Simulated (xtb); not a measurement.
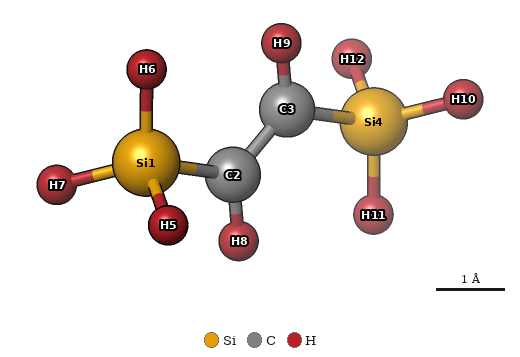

**Figure 1.** The input geometry (ball-and-stick view, seen at a tilt; atoms are numbered from 1 in the order of the input). Bond lengths as drawn: C–C 1.33 Å, C–H 1.09 Å, C–Si 1.88 Å and H–Si 1.46 to 1.47 Å.

Calculation of the molecule and its ions of C$_{2}$H$_{8}$Si$_{2}$

C$_{2}$H$_{8}$Si$_{2}$, SMILES [SiH3]C=C[SiH3], computed with GFN1-xTB (xtb 6.7.1).

The geometry was optimised with GFN2-xTB.

## Input file (mol.xyz)
```
12

Si    -0.56222000     2.25836000     0.18680000
C     -0.53776000     0.37766000     0.11037000
C      0.53614000    -0.37843000    -0.11038000
Si     0.56297000    -2.25850000    -0.18695000
H     -1.03731000     2.67895000     1.50849000
H      0.78667000     2.77729000    -0.04629000
H     -1.47779000     2.76761000    -0.83918000
H     -1.48809000    -0.12516000     0.26239000
H      1.48586000     0.12528000    -0.26144000
H      1.47780000    -2.76736000     0.83932000
H     -0.78523000    -2.77827000     0.04578000
H      1.03895000    -2.67742000    -1.50891000
```

## File input.inp
```
$chrg 0
$spin 0
$end
```

Run on 1 thread of Intel Xeon @ 2.50GHz (Skylake/Cascade Lake), 160 GiB of memory available, shared host.

Run as:
```bash
xtb --input input.inp --vipea -- mol.xyz > mol.out 2> xtb.err
```

## The program's output
```
* xtb version 6.7.1
   ID    Z sym.   atoms
    1   14 Si     1, 4
    2    6 C      2, 3
    3    1 H      5-12

           -------------------------------------------------
          |                Calculation Setup                |
           -------------------------------------------------

          program call               : xtb --input input.inp --vipea -- mol.xyz
          coordinate file            : mol.xyz
          omp threads                :                     1

           -------------------------------------------------
          |                 G F N 1 - x T B                 |
           -------------------------------------------------

      * Hamiltonian:
        H0-scaling (s, p, d)           1.850000    2.250000    2.000000
        zeta-weighting                 0.000000
      * Dispersion:
        s8                             2.400000
        a1                             0.630000
        a2                             5.000000
        s9                             0.000000
      * Repulsion:
        kExp                           1.500000
        rExp                           1.000000
      * Coulomb:
        alpha                          2.000000
        third order                    atomic
        anisotropic                    false
      * Halogen bond correction:
        rad-scale                      1.300000
        damping                        0.440000

          ...................................................
          :                      SETUP                      :
          :.................................................:
          :  # basis functions                  44          :
          :  # atomic orbitals                  42          :
          :  # shells                           26          :
          :  # electrons                        24          :
          :  # halogen bonds                     0          :
          :  max. iterations                   250          :
          :  Hamiltonian                  GFN1-xTB          :
          :  restarted?                      false          :
          :  GBSA solvation                  false          :
          :  PC potential                    false          :
          :  electronic temp.          300.0000000     K    :
          :  accuracy                    1.0000000          :
          :  -> integral cutoff          0.2500000E+02      :
          :  -> integral neglect         0.1000000E-07      :
          :  -> SCF convergence          0.1000000E-05 Eh   :
          :  -> wf. convergence          0.2000000E-04 e    :
          :  Broyden damping             0.4000000          :
          :  net charge                          0          :
          :  unpaired electrons                  0          :
          ...................................................

 iter      E             dE          RMSdq      gap      omega  full diag
   1    -12.3332113 -0.123332E+02  0.668E+00    3.67       0.0  T
   2    -12.3677108 -0.344995E-01  0.399E+00    3.37       1.0  T
   3    -12.3679118 -0.201054E-03  0.634E-01    3.24       1.0  T
   4    -12.3705336 -0.262178E-02  0.176E-01    3.28       1.0  T
   5    -12.3706478 -0.114147E-03  0.972E-03    3.30       3.0  T
   6    -12.3706488 -0.102007E-05  0.146E-03    3.30      19.8  T
   7    -12.3706488 -0.650921E-08  0.268E-04    3.30     107.7  T
   8    -12.3706488 -0.803855E-10  0.138E-04    3.30     209.0  T
   9    -12.3706488 -0.951239E-10  0.317E-05    3.30     911.3  T

   *** convergence criteria satisfied after 9 iterations ***

         #    Occupation            Energy/Eh            Energy/eV
      -------------------------------------------------------------
         1        2.0000           -0.6566493             -17.8683
       ...           ...                  ...                  ...
         6        2.0000           -0.5031192             -13.6906
         7        2.0000           -0.4841520             -13.1744
         8        2.0000           -0.4766927             -12.9715
         9        2.0000           -0.4746940             -12.9171
        10        2.0000           -0.4735474             -12.8859
        11        2.0000           -0.4567288             -12.4282
        12        2.0000           -0.4241164             -11.5408 (HOMO)
        13                         -0.3029818              -8.2446 (LUMO)
        14                         -0.2083284              -5.6689
        15                         -0.1947206              -5.2986
        16                         -0.1871450              -5.0925
        17                         -0.1780736              -4.8456
       ...                                ...                  ...
        42                          1.3473598              36.6635
      -------------------------------------------------------------
                  HL-Gap            0.1211346 Eh            3.2962 eV
             Fermi-level           -0.3635491 Eh           -9.8927 eV

 SCC (total)                   0 d,  0 h,  0 min,  0.015 sec
 SCC setup                      ...        0 min,  0.000 sec (  0.723%)
 Dispersion                     ...        0 min,  0.000 sec (  0.325%)
 classical contributions        ...        0 min,  0.000 sec (  0.142%)
 integral evaluation            ...        0 min,  0.004 sec ( 24.817%)
 iterations                     ...        0 min,  0.004 sec ( 26.432%)
 molecular gradient             ...        0 min,  0.007 sec ( 46.061%)
 printout                       ...        0 min,  0.000 sec (  1.401%)

         :::::::::::::::::::::::::::::::::::::::::::::::::::::
         ::                     SUMMARY                     ::
         :::::::::::::::::::::::::::::::::::::::::::::::::::::
         :: total energy             -12.216137351318 Eh    ::
         :: gradient norm              0.052711974039 Eh/a0 ::
         :: HOMO-LUMO gap              3.296239793637 eV    ::
         ::.................................................::
         :: SCC energy               -12.370648789536 Eh    ::
         :: -> electrostatic           0.006779152267 Eh    ::
         :: repulsion energy           0.158644911620 Eh    ::
         :: dispersion energy         -0.004133473402 Eh    ::
         :: halogen bond corr.         0.000000000000 Eh    ::
         :: add. restraining           0.000000000000 Eh    ::
         :: total charge               0.000000000000 e     ::
         :::::::::::::::::::::::::::::::::::::::::::::::::::::

           -------------------------------------------------
          |        vertical delta SCC IP calculation        |
           -------------------------------------------------

 iter      E             dE          RMSdq      gap      omega  full diag
   1    -11.8312348 -0.118312E+02  0.114E+00    3.30       0.0  T
   2    -11.8508368 -0.196020E-01  0.814E-01    3.02       1.0  T
   3    -11.8520787 -0.124190E-02  0.603E-01    2.97       1.0  T
   4    -11.8522517 -0.173003E-03  0.153E-01    2.92       1.0  T
   5    -11.8522848 -0.330898E-04  0.388E-02    2.94       1.0  T
   6    -11.8522889 -0.411469E-05  0.866E-03    2.94       3.3  T
   7    -11.8522897 -0.836423E-06  0.214E-03    2.94      13.5  T
   8    -11.8522898 -0.471074E-07  0.527E-04    2.94      54.8  T
   9    -11.8522898 -0.202984E-08  0.211E-04    2.94     136.8  T
  10    -11.8522898 -0.327281E-09  0.143E-04    2.94     201.7  T
  11    -11.8522898 -0.245759E-09  0.295E-05    2.94     977.8  T
     SCC iter.                  ...        0 min,  0.004 sec
     gradient                   ...        0 min,  0.007 sec
------------------------------------------------------------------------
empirical IP shift (eV):    4.8455
delta SCC IP (eV):    9.2598
------------------------------------------------------------------------
           -------------------------------------------------
          |        vertical delta SCC EA calculation        |
           -------------------------------------------------

 iter      E             dE          RMSdq      gap      omega  full diag
   1    -12.4605027 -0.124605E+02  0.256E+00    3.26       0.0  T
   2    -12.5618320 -0.101329E+00  0.161E+00    1.91       1.0  T
   3    -12.5668983 -0.506633E-02  0.121E+00    2.02       1.0  T
   4    -12.5684436 -0.154523E-02  0.722E-01    1.83       1.0  T
   5    -12.5690427 -0.599174E-03  0.273E-01    1.87       1.0  T
   6    -12.5690992 -0.564439E-04  0.142E-02    1.89       2.0  T
   7    -12.5691000 -0.801887E-06  0.283E-03    1.89      10.2  T
   8    -12.5691000 -0.317805E-07  0.509E-04    1.89      56.8  T
   9    -12.5691000 -0.221854E-08  0.626E-05    1.89     461.4  T
  10    -12.5691000  0.319744E-12  0.383E-05    1.89     753.3  T
     SCC iter.                  ...        0 min,  0.004 sec
     gradient                   ...        0 min,  0.007 sec
------------------------------------------------------------------------
empirical EA shift (eV):    4.8455
delta SCC EA (eV):    0.5546
------------------------------------------------------------------------
           -------------------------------------------------
          |                Property Printout                |
           -------------------------------------------------

    * Orbital Energies and Occupations

         #    Occupation            Energy/Eh            Energy/eV
      -------------------------------------------------------------
         1        2.0000           -0.4585722             -12.4784
         2        2.0000           -0.4549948             -12.3810
         3        2.0000           -0.4164949             -11.3334
         4        2.0000           -0.3846846             -10.4678
         5        2.0000           -0.3184138              -8.6645
         6        2.0000           -0.3170971              -8.6287
         7        2.0000           -0.3170147              -8.6264
         8        2.0000           -0.3152604              -8.5787
         9        2.0000           -0.3047484              -8.2926
        10        2.0000           -0.2997872              -8.1576
        11        2.0000           -0.2497907              -6.7972
        12        2.0000           -0.2347638              -6.3882
        13        1.0000           -0.0975330              -2.6540 (HOMO)
        14                         -0.0279325              -0.7601 (LUMO)
        15                         -0.0097635              -0.2657
        16                         -0.0052136              -0.1419
        17                          0.0030090               0.0819
        18                          0.0090942               0.2475
        19                          0.0101023               0.2749
        20                          0.0677428               1.8434
        21                          0.0945061               2.5716
        22                          0.0946107               2.5745
        23                          0.0948140               2.5800
        24                          0.0953272               2.5940
       ...                                ...                  ...
        42                          1.5219569              41.4146
      -------------------------------------------------------------
                  HL-Gap            0.0696005 Eh            1.8939 eV
             Fermi-level           -0.1144406 Eh           -3.1141 eV

  Mulliken/CM5 charges         n(s)   n(p)   n(d)
     1Si   -0.03293 -0.32893   1.249  2.190  0.593
     2C    -0.17656 -0.19376   1.026  3.151  0.000
     3C    -0.17661 -0.19378   1.026  3.151  0.000
     4Si   -0.03317 -0.32937   1.249  2.191  0.593
     5H    -0.10108 -0.01688   1.101  0.000  0.000
     6H    -0.08800 -0.00314   1.088  0.000  0.000
     7H    -0.10111 -0.01696   1.101  0.000  0.000
     8H    -0.00031  0.05965   1.000  0.000  0.000
     9H    -0.00017  0.05985   1.000  0.000  0.000
    10H    -0.10104 -0.01681   1.101  0.000  0.000
    11H    -0.08797 -0.00302   1.088  0.000  0.000
    12H    -0.10105 -0.01686   1.101  0.000  0.000

Wiberg/Mayer (AO) data.
largest (>0.10) Wiberg bond orders for each atom

 ---------------------------------------------------------------------------
     #   Z sym  total        # sym  WBO       # sym  WBO       # sym  WBO
 ---------------------------------------------------------------------------
     1  14 Si   4.453 --     2 C    1.396     6 H    0.949     7 H    0.942
                             5 H    0.942     3 C    0.103
     2   6 C    3.865 --     1 Si   1.396     3 C    1.381     8 H    0.929
                             4 Si   0.103
     3   6 C    3.865 --     4 Si   1.396     2 C    1.381     9 H    0.929
                             1 Si   0.103
     4  14 Si   4.454 --     3 C    1.396    11 H    0.950    10 H    0.942
                            12 H    0.942     2 C    0.103
     5   1 H    0.988 --     1 Si   0.942
     6   1 H    0.989 --     1 Si   0.949
     7   1 H    0.988 --     1 Si   0.942
     8   1 H    1.008 --     2 C    0.929
     9   1 H    1.008 --     3 C    0.929
    10   1 H    0.988 --     4 Si   0.942
    11   1 H    0.989 --     4 Si   0.950
    12   1 H    0.988 --     4 Si   0.942
 ---------------------------------------------------------------------------

Topologies differ in total number of bonds
Writing topology from bond orders to xtbtopo.mol

 dipole moment from electron density (au)
     X       Y       Z
   0.0016   0.0005   0.0003  total (Debye):    0.004

           -------------------------------------------------
          | TOTAL ENERGY              -12.414588588861 Eh   |
          | GRADIENT NORM               0.199491044829 Eh/α |
          | HOMO-LUMO GAP               1.893926986222 eV   |
           -------------------------------------------------

------------------------------------------------------------------------
------------------------------------------------------------------------
 total:
 *  cpu-time:     0 d,  0 h,  0 min,  0.054 sec
 * ratio c/w:     1.000 speedup
 SCF:
 *  cpu-time:     0 d,  0 h,  0 min,  0.045 sec
 * ratio c/w:     0.999 speedup
```

## Standard error
```
normal termination of xtb
```

## Results in brief

| quantity | value |
| --- | --- |
| outcome | converged |
| electrons treated | 24 |
| total energy | −12.216137 hartree |
| dispersion energy | −0.004133 hartree |
| basis functions | 44 |
| peak memory | 0.073 GiB |
